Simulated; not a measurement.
**C2H7NOSi: density, localisation and related maps**

```xyz
12

O    -0.1977    1.7203   -0.2200
C     0.6533    1.5943    0.9479
C     0.5938    0.5027   -0.0420
N    -0.0519   -0.7413    0.2236
Si   -0.5884   -1.8117   -1.0796
H    -0.6679   -0.6965    1.0399
H     1.5221    2.2701    0.9885
H     0.1268    1.4771    1.9093
H     1.4068    0.4032   -0.7750
H    -1.7638   -1.3388   -1.8967
H     0.5781   -1.9878   -2.0065
H    -0.9617   -3.1152   -0.4382
```

These are results of RKS revPBE/6-31G*, not measurements.

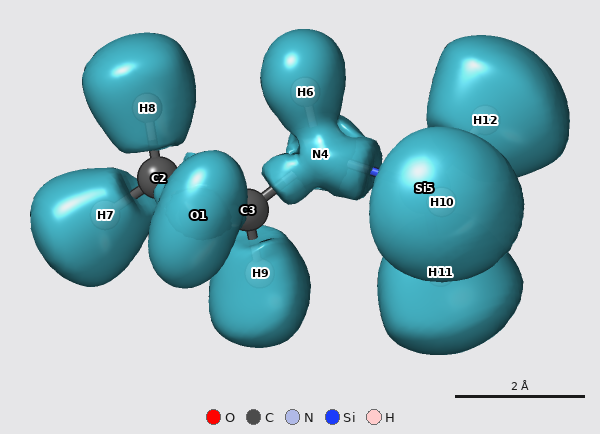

Figure 1. Isosurface of the electron localisation function at 0.75 (cyan), seen at a tilt. Core shells and regions of very low density are left out.

**Where are the electrons localised?**

The ELF exceeds this value in one region between bonded C–C atoms (shared pairs), six regions around hydrogen nuclei, one region on O in which the atom's valence shell and bonds are merged and one joined region spread over several atoms (H, N), in which their bonds and any lone pairs are merged.


C–N (1.43 Å): the ELF peaks at about 0.90 between the atoms; localised, covalent bonding. C–O (1.45 Å): the ELF peaks at about 0.80 between the atoms; a polar covalent bond.

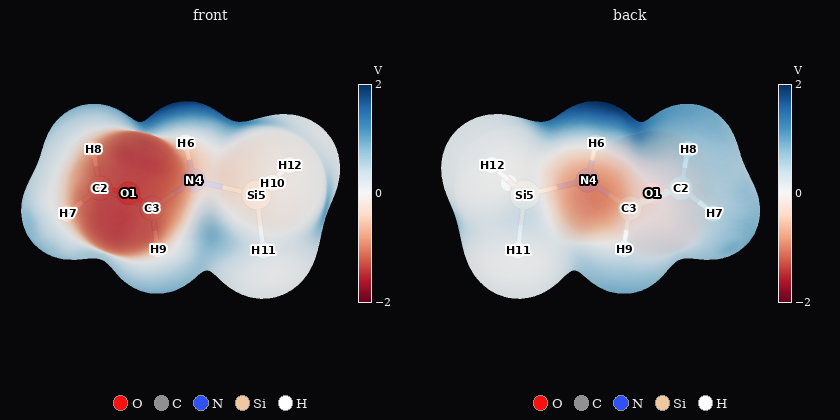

Figure 2. The electrostatic potential painted on the density surface at 0.002 e/bohr³, seen from the front and from behind; the colour scale runs from red (negative) to blue (positive).

**Where is the surface potential most negative and most positive?**

The most negative region (about −1.4 V) lies over O1, the most positive (about +1.9 V) over H6. O1 is a likely acceptor of a hydrogen bond.

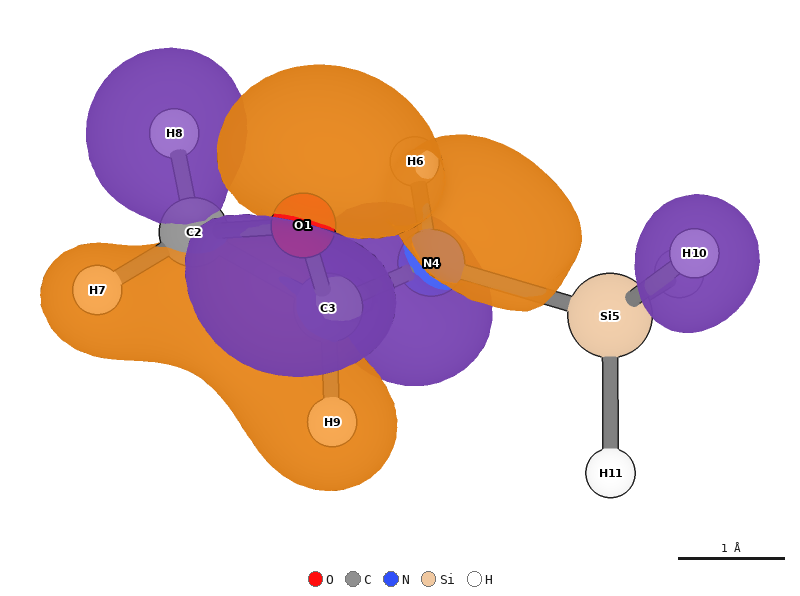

Figure 3. The HOMO−1 at ±0.08 Å⁻³ᐟ² (orange and purple are the two phases), seen at a tilt.

**What is the character of this orbital?**

Its weight (Hirshfeld) is mainly on O1 (about 55 %), N4 (about 15 %), C2 (about 10 %) and C3 (about 10 %). Its energy is −6.05 eV.

Cost: the revPBE/6-31G* relaxation behind this (12 atoms in its input) needed 22 s of wall time on 2 threads of Intel Xeon 6975P-C (Granite Rapids), with a peak memory of 0.16 GiB. Launch command: `dft run input.yaml --threads 2 --pin off --max-ram 3072MiB --backend cpu --events-out ev --progress --plain --runs-dir out`. The host was shared, so the time is rough. The program was a development build.
